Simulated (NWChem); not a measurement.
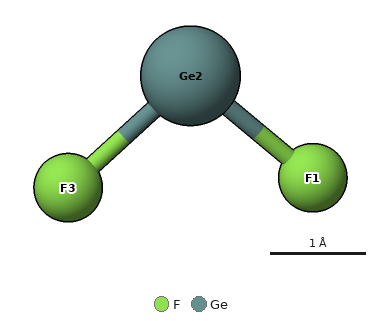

**Figure 1.** The structure (ball-and-stick view, seen at a tilt; atoms are numbered from 1 in the order of the input). Sticks mark near contacts. Bond lengths as drawn: F–Ge 1.74 Å.

**Run report: GeF₂, single-point calculation**

The run: single-point calculation of GeF₂. Method and program: B3LYP/cc-pVDZ, RKS, dispersion D3(0) (NWChem 7.3.0).

Input:
```
start f2ge
memory 2200 mb
charge 0

geometry noautosym nocenter noautoz
  F     -2.784320    -0.669490    -2.134570
  Ge    -4.157660    -0.760370    -1.062220
  F     -3.358950    -0.162670     0.369310
end

basis spherical bse
  * library cc-pVDZ
end

dft
  xc b3lyp
  disp vdw 3
  grid fine
  convergence energy 1e-08
  maxiter 100
  mulliken
  print low
end

task dft energy
```

Launched with:
```bash
nwchem f2ge.nw > f2ge.out
```

The program's output:
```
Northwest Computational Chemistry Package (NWChem) 7.3.0
             --------------------------------------------------------

           Job information
           ---------------

    nwchem branch   = 7.3.0
    use scalapack   = T
    input           = f2ge.nw
    prefix          = f2ge.
    data base       = ./f2ge.db
    status          = startup
    nproc           =        1

           Memory information
           ------------------

    heap     =     72089600 doubles =      550.0 Mbytes
    stack    =     72089597 doubles =      550.0 Mbytes
    global   =    144179200 doubles =     1100.0 Mbytes (distinct from heap & stack)
    total    =    288358397 doubles =     2200.0 Mbytes
    verify   = yes
    hardfail = no

           Directory information
           ---------------------

  0 permanent = .
  0 scratch   = .

                                NWChem Input Module
                                -------------------

 Scaling coordinates for geometry "geometry" by  1.889725989
 (inverse scale =  0.529177249)

                             Geometry "geometry" -> ""
                             -------------------------

 Output coordinates in angstroms (scale by  1.889725989 to convert to a.u.)

  No.       Tag          Charge          X              Y              Z
 ---- ---------------- ---------- -------------- -------------- --------------
    1 F                    9.0000    -2.78432000    -0.66949000    -2.13457000
    2 Ge                  32.0000    -4.15766000    -0.76037000    -1.06222000
    3 F                    9.0000    -3.35895000    -0.16267000     0.36931000

      Atomic Mass
      -----------

      F                 18.998400
      Ge                73.921900

 Effective nuclear repulsion energy (a.u.)     191.0625966781

            Nuclear Dipole moment (a.u.)
            ----------------------------
        X                 Y               Z
 ---------------- ---------------- ----------------
  -355.9006936825   -60.1334998059   -94.2564709543

            XYZ format geometry
            -------------------
     3
 geometry
 F                    -2.78432000    -0.66949000    -2.13457000
 Ge                   -4.15766000    -0.76037000    -1.06222000
 F                    -3.35895000    -0.16267000     0.36931000

 ==============================================================================
                                internuclear distances
 ------------------------------------------------------------------------------
       center one      |      center two      | atomic units |  angstroms
 ------------------------------------------------------------------------------
    2 Ge               |   1 F                |     3.29716  |     1.74478
    3 F                |   2 Ge               |     3.29727  |     1.74484
 ------------------------------------------------------------------------------
                         number of included internuclear distances:          2
 ==============================================================================

 ==============================================================================
                                 internuclear angles
 ------------------------------------------------------------------------------
        center 1       |       center 2       |       center 3       |  degrees
 ------------------------------------------------------------------------------
    1 F                |   2 Ge               |   3 F                |    97.24
 ------------------------------------------------------------------------------
                            number of included internuclear angles:          1
 ==============================================================================

 Summary of "ao basis" -> "" (spherical)
 ------------------------------------------------------------------------------
       Tag                 Description            Shells   Functions and Types
 ---------------- ------------------------------  ------  ---------------------
 *                          cc-pVDZ                   on all atoms

                                 NWChem DFT Module
                                 -----------------

                      Basis "ao basis" -> "ao basis" (spherical)
                      -----
  [basis functions not shown]

 Summary of "ao basis" -> "ao basis" (spherical)
 ------------------------------------------------------------------------------
       Tag                 Description            Shells   Functions and Types
 ---------------- ------------------------------  ------  ---------------------
 F                          cc-pVDZ                  6       14   3s2p1d
 Ge                         cc-pVDZ                 11       27   5s4p2d

  Caching 1-el integrals
   Time after variat. SCF:      2.8

     ---------------------------------------------
      Total Density - Mulliken Population Analysis
     ---------------------------------------------

    Atom       Charge   Shell Charges
 -----------   ------   -------------------------------------------------------
    1 F    9     9.68   2.00  0.92  1.02  3.53  2.20  0.00
    2 Ge  32    30.65   2.00  2.00  2.01  0.99  0.90  6.00  6.00  0.43  0.21  9.96  0.15
    3 F    9     9.68   2.00  0.92  1.02  3.53  2.20  0.00
   Time prior to 1st pass:      2.8

           Memory utilization after 1st SCF pass:
           Heap Space remaining (MW):       37.31            37314152
          Stack Space remaining (MW):       72.09            72089156

   convergence    iter        energy       DeltaE   RMS-Dens  Diis-err    time
 ---------------- ----- ----------------- --------- --------- ---------  ------
 d= 0,ls=0.0,diis     1  -2276.6695633107 -2.47D+03  2.79D-02  9.09D-01     5.9
 d= 0,ls=0.0,diis     2  -2276.3670824975  3.02D-01  1.57D-02  4.47D+00     9.0
 d= 0,ls=0.0,diis     3  -2276.7809631572 -4.14D-01  7.23D-04  4.25D-03    12.1
 d= 0,ls=0.0,diis     4  -2276.7812591739 -2.96D-04  1.04D-04  1.57D-04    15.2
 d= 0,ls=0.0,diis     5  -2276.7812713178 -1.21D-05  1.59D-05  1.20D-06    18.2
 d= 0,ls=0.0,diis     6  -2276.7812714060 -8.83D-08  5.89D-06  2.08D-07    21.3
 d= 0,ls=0.0,diis     7  -2276.7812714161 -1.00D-08  2.57D-06  1.05D-07    24.3
 d= 0,ls=0.0,diis     8  -2276.7812714252 -9.08D-09  3.55D-07  3.78D-10    27.4

         Total DFT energy =    -2276.781271425152
      One electron energy =    -3553.814294967774
           Coulomb energy =     1186.035876443733
    Exchange-Corr. energy =     -100.065074755930
 Nuclear repulsion energy =      191.062596678088

    Dispersion correction =       -0.000374823270

 Numeric. integr. density =       49.999999460482

     Total iterative time =     24.6s

     ---------------------------------------------
      Total Density - Mulliken Population Analysis
     ---------------------------------------------

    Atom       Charge   Shell Charges
 -----------   ------   -------------------------------------------------------
    1 F    9     9.36   2.01  0.89  1.03  3.32  2.11  0.00
    2 Ge  32    31.27   2.00  2.00  2.01  1.16  0.70  6.00  6.01  0.83  0.35  9.92  0.30
    3 F    9     9.36   2.01  0.89  1.03  3.32  2.11  0.00

     -------------------------------------------
      Total Density - Lowdin Population Analysis
     -------------------------------------------

    Atom       Charge   Shell Charges
 -----------   ------   -------------------------------------------------------
    1 F    9     9.20   1.92  0.94  0.90  3.20  2.22  0.00
    2 Ge  32    31.60   2.00  1.99  1.84  1.08  0.87  6.00  5.92  0.90  0.57  9.79  0.65
    3 F    9     9.20   1.92  0.94  0.90  3.20  2.22  0.00

 Task  times  cpu:       27.4s     wall:       27.4s
 Total times  cpu:       27.4s     wall:       27.4s
```

Summary:

```tsv
quantity	value
outcome	converged
total energy	−2276.781271 hartree
dispersion energy	−0.000375 hartree
hardware	1 thread of Intel Xeon @ 2.90GHz (Ice Lake), 16 GiB of memory available, shared host
wall time	28 s
peak memory	0.12 GiB
```
